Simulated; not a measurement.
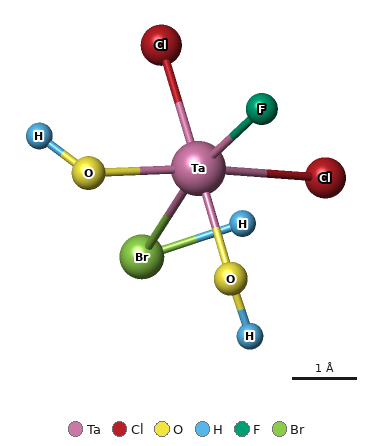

**Figure 1.** The structure as given in the input (ball-and-stick view, seen at a tilt). Sticks mark near contacts. Bond lengths as drawn: Br–H 1.67 Å, Br–Ta 2.86 Å, Cl–Ta 2.37 to 2.60 Å, F–Ta 1.87 Å, H–O 0.97 to 0.98 Å and O–Ta 1.88 to 1.89 Å.

TaH3BrCl2O2F: molecular dynamics (part 1 of 3)

TaH3BrCl2O2F, computed with RKS PBE/def2-SVP.

It belongs to a series of runs on one base structure; here: dynamics from the highest image of the converged band.

Input file
```yaml
crystal:
  periodic: [false, false, false]
  atoms:
    - { symbol: Ta, position_ang: [-0.179601, 0.109783, 0.229063] }
    - { symbol: Cl, position_ang: [2.27117, -0.771205, 0.288536] }
    - { symbol: Cl, position_ang: [0.004261, 0.097723, 2.586916] }
    - { symbol: O, position_ang: [0.095259, 0.338547, -1.62049] }
    - { symbol: H, position_ang: [0.643268, 0.608168, -2.375808] }
    - { symbol: O, position_ang: [-1.702357, 1.223402, 0.323668] }
    - { symbol: H, position_ang: [-2.157362, 1.603495, 1.097879] }
    - { symbol: F, position_ang: [-0.916791, -1.610686, 0.131064] }
    - { symbol: Br, position_ang: [1.581211, 2.36011, 0.400998] }
    - { symbol: H, position_ang: [2.321541, 0.868066, 0.390673] }
basis:
  gaussian: { orbitals: def2-SVP }
hamiltonian:
  xc: pbe
md:
  timestep: 0.5
  n_steps: 200
  ensemble: nve
  temperature: 300.0
  initial_velocities: maxwell_boltzmann
  seed: 6875
```

Launched with:
```bash
dft run input.yaml --threads 4 --pin off --max-ram 5120MiB --backend cpu --events-out ev --progress --plain --runs-dir out
```

Log
```
Engine: dft, x86_64-unknown-linux-gnu
Functional definition: PBE
  parameter kappa = 0.804
  parameter beta = 0.06672455060314922
  exchange = pbe_x(kappa = kappa, mu = beta*pi^2/3)
  correlation = pbe_c(beta = beta)
1647 factors; their error is unknown
mean field evaluation 1: about -103449.5220 eV, gradient 8.8e1 eV
mean field evaluation 2: about -103175.9512 eV, gradient 3.3e2 eV
mean field evaluation 4: about -103460.5091 eV, gradient 3.9e1 eV
mean field evaluation 8: about -103463.3057 eV, gradient 5.7e-1 eV
mean field evaluation 16: about -103463.1913 eV, gradient 9.0e-3 eV
mean field -103463.19128148 eV, -3802.2021497245 hartree, gradient 5.3e-5 eV, S^2 0.000000; 0 other end points of the search recorded, 0 dependent functions left out
the calculation of the forces begins
reference -103463.19134602 eV, -3802.2021520963 hartree; 55, 55 occupied and 102, 102 virtual orbitals, 1647 factors
md step     0: t =     0.00 fs  T =   300.0 K  F+E_penalty+E_count = -103463.19128148 eV  E_kin = 0.310224 eV  conserved = -103462.88105748 eV  (34 SCF iters)
these checks for a lower state are left out or cut short: starts, cluster_reference, orbital_swaps, neighbouring_geometries, increment
1647 factors; their error is unknown
mean field -103463.18955950 eV, -3802.2020864429 hartree, gradient 1.6e-5 eV, S^2 0.000000; 0 other end points of the search recorded, 0 dependent functions left out
the calculation of the forces begins
reference -103463.18962401 eV, -3802.2020888135 hartree; 55, 55 occupied and 102, 102 virtual orbitals, 1647 factors
md step     1: t =     0.50 fs  T =   298.4 K  F+E_penalty+E_count = -103463.18955950 eV  E_kin = 0.308536 eV  conserved = -103462.88102391 eV  (33 SCF iters)
[... from here on the SCF iterations and repeated set-up lines of each step are left out, up to the last step ...]
md step     2: t =     1.00 fs  T =   294.0 K  F+E_penalty+E_count = -103463.18490628 eV  E_kin = 0.303971 eV  conserved = -103462.88093498 eV  (33 SCF iters)
md step     3: t =     1.50 fs  T =   288.1 K  F+E_penalty+E_count = -103463.17871640 eV  E_kin = 0.297884 eV  conserved = -103462.88083235 eV  (33 SCF iters)
md step     4: t =     2.00 fs  T =   282.2 K  F+E_penalty+E_count = -103463.17259892 eV  E_kin = 0.291839 eV  conserved = -103462.88076030 eV  (33 SCF iters)
md step     5: t =     2.50 fs  T =   277.5 K  F+E_penalty+E_count = -103463.16768607 eV  E_kin = 0.286939 eV  conserved = -103462.88074696 eV  (33 SCF iters)
md step     6: t =     3.00 fs  T =   274.1 K  F+E_penalty+E_count = -103463.16418934 eV  E_kin = 0.283395 eV  conserved = -103462.88079465 eV  (33 SCF iters)
md step     7: t =     3.50 fs  T =   271.2 K  F+E_penalty+E_count = -103463.16136098 eV  E_kin = 0.280481 eV  conserved = -103462.88087985 eV  (33 SCF iters)
md step     8: t =     4.00 fs  T =   267.8 K  F+E_penalty+E_count = -103463.15786034 eV  E_kin = 0.276897 eV  conserved = -103462.88096299 eV  (33 SCF iters)
md step     9: t =     4.50 fs  T =   262.4 K  F+E_penalty+E_count = -103463.15237918 eV  E_kin = 0.271376 eV  conserved = -103462.88100308 eV  (33 SCF iters)
md step    10: t =     5.00 fs  T =   254.6 K  F+E_penalty+E_count = -103463.14428788 eV  E_kin = 0.263313 eV  conserved = -103462.88097438 eV  (33 SCF iters)
md step    11: t =     5.50 fs  T =   244.8 K  F+E_penalty+E_count = -103463.13402897 eV  E_kin = 0.253147 eV  conserved = -103462.88088156 eV  (33 SCF iters)
md step    12: t =     6.00 fs  T =   234.3 K  F+E_penalty+E_count = -103463.12302929 eV  E_kin = 0.242265 eV  conserved = -103462.88076437 eV  (33 SCF iters)
md step    13: t =     6.50 fs  T =   224.7 K  F+E_penalty+E_count = -103463.11308103 eV  E_kin = 0.232400 eV  conserved = -103462.88068143 eV  (33 SCF iters)
md step    14: t =     7.00 fs  T =   217.4 K  F+E_penalty+E_count = -103463.10544867 eV  E_kin = 0.224772 eV  conserved = -103462.88067680 eV  (33 SCF iters)
md step    15: t =     7.50 fs  T =   212.2 K  F+E_penalty+E_count = -103463.10020396 eV  E_kin = 0.219453 eV  conserved = -103462.88075082 eV  (33 SCF iters)
md step    16: t =     8.00 fs  T =   208.3 K  F+E_penalty+E_count = -103463.09622255 eV  E_kin = 0.215364 eV  conserved = -103462.88085868 eV  (33 SCF iters)
md step    17: t =     8.50 fs  T =   204.0 K  F+E_penalty+E_count = -103463.09186228 eV  E_kin = 0.210923 eV  conserved = -103462.88093927 eV  (33 SCF iters)
md step    18: t =     9.00 fs  T =   198.2 K  F+E_penalty+E_count = -103463.08589648 eV  E_kin = 0.204946 eV  conserved = -103462.88095034 eV  (33 SCF iters)
md step    19: t =     9.50 fs  T =   190.8 K  F+E_penalty+E_count = -103463.07816018 eV  E_kin = 0.197271 eV  conserved = -103462.88088964 eV  (33 SCF iters)
md step    20: t =    10.00 fs  T =   182.6 K  F+E_penalty+E_count = -103463.06959939 eV  E_kin = 0.188810 eV  conserved = -103462.88078949 eV  (35 SCF iters)
md step    21: t =    10.50 fs  T =   175.1 K  F+E_penalty+E_count = -103463.06178075 eV  E_kin = 0.181084 eV  conserved = -103462.88069679 eV  (33 SCF iters)
md step    22: t =    11.00 fs  T =   169.7 K  F+E_penalty+E_count = -103463.05615632 eV  E_kin = 0.175504 eV  conserved = -103462.88065233 eV  (33 SCF iters)
md step    23: t =    11.50 fs  T =   167.1 K  F+E_penalty+E_count = -103463.05342537 eV  E_kin = 0.172751 eV  conserved = -103462.88067402 eV  (33 SCF iters)
md step    24: t =    12.00 fs  T =   166.8 K  F+E_penalty+E_count = -103463.05324971 eV  E_kin = 0.172498 eV  conserved = -103462.88075190 eV  (33 SCF iters)
md step    25: t =    12.50 fs  T =   167.8 K  F+E_penalty+E_count = -103463.05440969 eV  E_kin = 0.173557 eV  conserved = -103462.88085290 eV  (34 SCF iters)
md step    26: t =    13.00 fs  T =   168.6 K  F+E_penalty+E_count = -103463.05532535 eV  E_kin = 0.174392 eV  conserved = -103462.88093346 eV  (34 SCF iters)
md step    27: t =    13.50 fs  T =   168.1 K  F+E_penalty+E_count = -103463.05474268 eV  E_kin = 0.173787 eV  conserved = -103462.88095603 eV  (34 SCF iters)
md step    28: t =    14.00 fs  T =   165.8 K  F+E_penalty+E_count = -103463.05231844 eV  E_kin = 0.171412 eV  conserved = -103462.88090643 eV  (34 SCF iters)
md step    29: t =    14.50 fs  T =   162.5 K  F+E_penalty+E_count = -103463.04882854 eV  E_kin = 0.168023 eV  conserved = -103462.88080595 eV  (34 SCF iters)
md step    30: t =    15.00 fs  T =   159.7 K  F+E_penalty+E_count = -103463.04582431 eV  E_kin = 0.165117 eV  conserved = -103462.88070757 eV  (33 SCF iters)
md step    31: t =    15.50 fs  T =   158.7 K  F+E_penalty+E_count = -103463.04481494 eV  E_kin = 0.164146 eV  conserved = -103462.88066890 eV  (33 SCF iters)
md step    32: t =    16.00 fs  T =   160.2 K  F+E_penalty+E_count = -103463.04638598 eV  E_kin = 0.165669 eV  conserved = -103462.88071679 eV  (33 SCF iters)
md step    33: t =    16.50 fs  T =   163.4 K  F+E_penalty+E_count = -103463.04979641 eV  E_kin = 0.168969 eV  conserved = -103462.88082782 eV  (33 SCF iters)
md step    34: t =    17.00 fs  T =   166.7 K  F+E_penalty+E_count = -103463.05334091 eV  E_kin = 0.172399 eV  conserved = -103462.88094226 eV  (33 SCF iters)
md step    35: t =    17.50 fs  T =   168.5 K  F+E_penalty+E_count = -103463.05525682 eV  E_kin = 0.174255 eV  conserved = -103462.88100189 eV  (33 SCF iters)
md step    36: t =    18.00 fs  T =   167.9 K  F+E_penalty+E_count = -103463.05461277 eV  E_kin = 0.173630 eV  conserved = -103462.88098235 eV  (33 SCF iters)
md step    37: t =    18.50 fs  T =   165.2 K  F+E_penalty+E_count = -103463.05169332 eV  E_kin = 0.170792 eV  conserved = -103462.88090122 eV  (33 SCF iters)
md step    38: t =    19.00 fs  T =   161.4 K  F+E_penalty+E_count = -103463.04774834 eV  E_kin = 0.166946 eV  conserved = -103462.88080196 eV  (33 SCF iters)
md step    39: t =    19.50 fs  T =   158.2 K  F+E_penalty+E_count = -103463.04432103 eV  E_kin = 0.163589 eV  conserved = -103462.88073183 eV  (33 SCF iters)
md step    40: t =    20.00 fs  T =   156.5 K  F+E_penalty+E_count = -103463.04250895 eV  E_kin = 0.161787 eV  conserved = -103462.88072154 eV  (33 SCF iters)
md step    41: t =    20.50 fs  T =   156.4 K  F+E_penalty+E_count = -103463.04248028 eV  E_kin = 0.161706 eV  conserved = -103462.88077425 eV  (33 SCF iters)
md step    42: t =    21.00 fs  T =   157.2 K  F+E_penalty+E_count = -103463.04341998 eV  E_kin = 0.162554 eV  conserved = -103462.88086627 eV  (34 SCF iters)
md step    43: t =    21.50 fs  T =   157.6 K  F+E_penalty+E_count = -103463.04390121 eV  E_kin = 0.162944 eV  conserved = -103462.88095671 eV  (33 SCF iters)
md step    44: t =    22.00 fs  T =   156.2 K  F+E_penalty+E_count = -103463.04253102 eV  E_kin = 0.161529 eV  conserved = -103462.88100244 eV  (33 SCF iters)
md step    45: t =    22.50 fs  T =   152.5 K  F+E_penalty+E_count = -103463.03862514 eV  E_kin = 0.157649 eV  conserved = -103462.88097590 eV  (33 SCF iters)
md step    46: t =    23.00 fs  T =   146.7 K  F+E_penalty+E_count = -103463.03262564 eV  E_kin = 0.151744 eV  conserved = -103462.88088130 eV  (33 SCF iters)
md step    47: t =    23.50 fs  T =   140.5 K  F+E_penalty+E_count = -103463.02601569 eV  E_kin = 0.145255 eV  conserved = -103462.88076051 eV  (33 SCF iters)
md step    48: t =    24.00 fs  T =   135.4 K  F+E_penalty+E_count = -103463.02066734 eV  E_kin = 0.139992 eV  conserved = -103462.88067506 eV  (33 SCF iters)
md step    49: t =    24.50 fs  T =   132.7 K  F+E_penalty+E_count = -103463.01789504 eV  E_kin = 0.137223 eV  conserved = -103462.88067173 eV  (33 SCF iters)
md step    50: t =    25.00 fs  T =   132.5 K  F+E_penalty+E_count = -103463.01774955 eV  E_kin = 0.136999 eV  conserved = -103462.88075037 eV  (33 SCF iters)
md step    51: t =    25.50 fs  T =   133.6 K  F+E_penalty+E_count = -103463.01902134 eV  E_kin = 0.138158 eV  conserved = -103462.88086324 eV  (33 SCF iters)
md step    52: t =    26.00 fs  T =   134.4 K  F+E_penalty+E_count = -103463.01996478 eV  E_kin = 0.139019 eV  conserved = -103462.88094613 eV  (33 SCF iters)
md step    53: t =    26.50 fs  T =   133.8 K  F+E_penalty+E_count = -103463.01927845 eV  E_kin = 0.138321 eV  conserved = -103462.88095721 eV  (33 SCF iters)
md step    54: t =    27.00 fs  T =   131.4 K  F+E_penalty+E_count = -103463.01675878 eV  E_kin = 0.135863 eV  conserved = -103462.88089604 eV  (33 SCF iters)
md step    55: t =    27.50 fs  T =   128.2 K  F+E_penalty+E_count = -103463.01332304 eV  E_kin = 0.132526 eV  conserved = -103462.88079752 eV  (33 SCF iters)
md step    56: t =    28.00 fs  T =   125.5 K  F+E_penalty+E_count = -103463.01048135 eV  E_kin = 0.129771 eV  conserved = -103462.88071024 eV  (33 SCF iters)
md step    57: t =    28.50 fs  T =   124.7 K  F+E_penalty+E_count = -103463.00958121 eV  E_kin = 0.128906 eV  conserved = -103462.88067473 eV  (33 SCF iters)
md step    58: t =    29.00 fs  T =   126.2 K  F+E_penalty+E_count = -103463.01117789 eV  E_kin = 0.130472 eV  conserved = -103462.88070617 eV  (33 SCF iters)
md step    59: t =    29.50 fs  T =   129.6 K  F+E_penalty+E_count = -103463.01478452 eV  E_kin = 0.133993 eV  conserved = -103462.88079192 eV  (33 SCF iters)
md step    60: t =    30.00 fs  T =   133.6 K  F+E_penalty+E_count = -103463.01907010 eV  E_kin = 0.138174 eV  conserved = -103462.88089651 eV  (33 SCF iters)
md step    61: t =    30.50 fs  T =   136.8 K  F+E_penalty+E_count = -103463.02241911 eV  E_kin = 0.141444 eV  conserved = -103462.88097466 eV  (33 SCF iters)
md step    62: t =    31.00 fs  T =   138.0 K  F+E_penalty+E_count = -103463.02364112 eV  E_kin = 0.142652 eV  conserved = -103462.88098882 eV  (33 SCF iters)
md step    63: t =    31.50 fs  T =   137.0 K  F+E_penalty+E_count = -103463.02254910 eV  E_kin = 0.141622 eV  conserved = -103462.88092758 eV  (34 SCF iters)
md step    64: t =    32.00 fs  T =   134.7 K  F+E_penalty+E_count = -103463.02012037 eV  E_kin = 0.139304 eV  conserved = -103462.88081662 eV  (33 SCF iters)
md step    65: t =    32.50 fs  T =   132.8 K  F+E_penalty+E_count = -103463.01807716 eV  E_kin = 0.137363 eV  conserved = -103462.88071383 eV  (33 SCF iters)
md step    66: t =    33.00 fs  T =   132.8 K  F+E_penalty+E_count = -103463.01800090 eV  E_kin = 0.137324 eV  conserved = -103462.88067685 eV  (33 SCF iters)
md step    67: t =    33.50 fs  T =   135.1 K  F+E_penalty+E_count = -103463.02044867 eV  E_kin = 0.139721 eV  conserved = -103462.88072785 eV  (33 SCF iters)
md step    68: t =    34.00 fs  T =   139.0 K  F+E_penalty+E_count = -103463.02462176 eV  E_kin = 0.143785 eV  conserved = -103462.88083660 eV  (33 SCF iters)
md step    69: t =    34.50 fs  T =   143.0 K  F+E_penalty+E_count = -103463.02882488 eV  E_kin = 0.147884 eV  conserved = -103462.88094062 eV  (33 SCF iters)
md step    70: t =    35.00 fs  T =   145.5 K  F+E_penalty+E_count = -103463.03141814 eV  E_kin = 0.150433 eV  conserved = -103462.88098476 eV  (33 SCF iters)
md step    71: t =    35.50 fs  T =   145.8 K  F+E_penalty+E_count = -103463.03167055 eV  E_kin = 0.150720 eV  conserved = -103462.88095069 eV  (33 SCF iters)
md step    72: t =    36.00 fs  T =   144.3 K  F+E_penalty+E_count = -103463.03006191 eV  E_kin = 0.149203 eV  conserved = -103462.88085929 eV  (33 SCF iters)
md step    73: t =    36.50 fs  T =   142.4 K  F+E_penalty+E_count = -103463.02796617 eV  E_kin = 0.147209 eV  conserved = -103462.88075755 eV  (32 SCF iters)
md step    74: t =    37.00 fs  T =   141.4 K  F+E_penalty+E_count = -103463.02694559 eV  E_kin = 0.146255 eV  conserved = -103462.88069108 eV  (33 SCF iters)
md step    75: t =    37.50 fs  T =   142.5 K  F+E_penalty+E_count = -103463.02802882 eV  E_kin = 0.147340 eV  conserved = -103462.88068856 eV  (33 SCF iters)
md step    76: t =    38.00 fs  T =   145.6 K  F+E_penalty+E_count = -103463.03126194 eV  E_kin = 0.150512 eV  conserved = -103462.88075020 eV  (33 SCF iters)
md step    77: t =    38.50 fs  T =   149.7 K  F+E_penalty+E_count = -103463.03569933 eV  E_kin = 0.154849 eV  conserved = -103462.88085020 eV  (33 SCF iters)
md step    78: t =    39.00 fs  T =   153.6 K  F+E_penalty+E_count = -103463.03981568 eV  E_kin = 0.158871 eV  conserved = -103462.88094421 eV  (33 SCF iters)
md step    79: t =    39.50 fs  T =   155.9 K  F+E_penalty+E_count = -103463.04219074 eV  E_kin = 0.161202 eV  conserved = -103462.88098864 eV  (33 SCF iters)
md step    80: t =    40.00 fs  T =   155.9 K  F+E_penalty+E_count = -103463.04219291 eV  E_kin = 0.161236 eV  conserved = -103462.88095707 eV  (33 SCF iters)
md step    81: t =    40.50 fs  T =   154.3 K  F+E_penalty+E_count = -103463.04036703 eV  E_kin = 0.159508 eV  conserved = -103462.88085909 eV  (33 SCF iters)
md step    82: t =    41.00 fs  T =   152.3 K  F+E_penalty+E_count = -103463.03826947 eV  E_kin = 0.157528 eV  conserved = -103462.88074128 eV  (33 SCF iters)
md step    83: t =    41.50 fs  T =   151.9 K  F+E_penalty+E_count = -103463.03773718 eV  E_kin = 0.157070 eV  conserved = -103462.88066710 eV  (33 SCF iters)
md step    84: t =    42.00 fs  T =   154.0 K  F+E_penalty+E_count = -103463.03992075 eV  E_kin = 0.159243 eV  conserved = -103462.88067808 eV  (35 SCF iters)
md step    85: t =    42.50 fs  T =   158.5 K  F+E_penalty+E_count = -103463.04465470 eV  E_kin = 0.163889 eV  conserved = -103462.88076587 eV  (32 SCF iters)
md step    86: t =    43.00 fs  T =   164.1 K  F+E_penalty+E_count = -103463.05058100 eV  E_kin = 0.169702 eV  conserved = -103462.88087871 eV  (33 SCF iters)
md step    87: t =    43.50 fs  T =   169.2 K  F+E_penalty+E_count = -103463.05594199 eV  E_kin = 0.174988 eV  conserved = -103462.88095435 eV  (34 SCF iters)
md step    88: t =    44.00 fs  T =   172.7 K  F+E_penalty+E_count = -103463.05953365 eV  E_kin = 0.178576 eV  conserved = -103462.88095722 eV  (34 SCF iters)
md step    89: t =    44.50 fs  T =   174.4 K  F+E_penalty+E_count = -103463.06126872 eV  E_kin = 0.180377 eV  conserved = -103462.88089221 eV  (34 SCF iters)
md step    90: t =    45.00 fs  T =   175.3 K  F+E_penalty+E_count = -103463.06211921 eV  E_kin = 0.181323 eV  conserved = -103462.88079577 eV  (34 SCF iters)
```

Timing: the PBE/def2-SVP dynamics run behind this (10 atoms in its input) took 9.9 min of wall time on 4 threads of Intel Xeon Platinum 8259CL (Skylake/Cascade Lake), with a peak memory of 0.33 GiB. The host was shared with other jobs. The program was a development build.
